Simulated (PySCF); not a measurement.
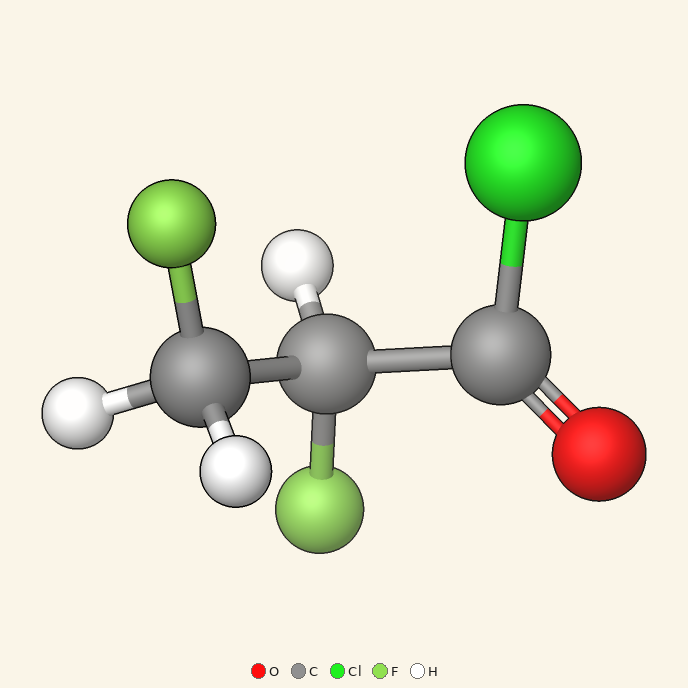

Geometry: a distorted geometry made from a computed GFN2-xTB structure, not a minimum. Properties computed with B3LYP/def2-SVPD, gas phase (PySCF 2.14.0). Excitations: vertical, linear response.

Computed properties:

The species is C3H3ClF2O (`O=C(Cl)[C@@H](F)CF`).
- dipole moment: 1.85 D
- HOMO energy (Kohn–Sham orbital): −8.77 eV
- LUMO energy (Kohn–Sham orbital): −1.82 eV
- HOMO–LUMO gap: 6.95 eV
- mean static polarisability: 55.8 bohr³
- lowest vertical singlet excitation: 5.22 eV
- its oscillator strength: 0.001
- brightest of the 5 lowest singlets: 7.09 eV
- its oscillator strength: 0.03

Run time: the TDDFT B3LYP/def2-SVPD run behind this (10 atoms in its input) took 21 s of wall time on one thread of Arm Neoverse V2, with a peak memory of 0.74 GiB. The host was shared, so the time is rough.
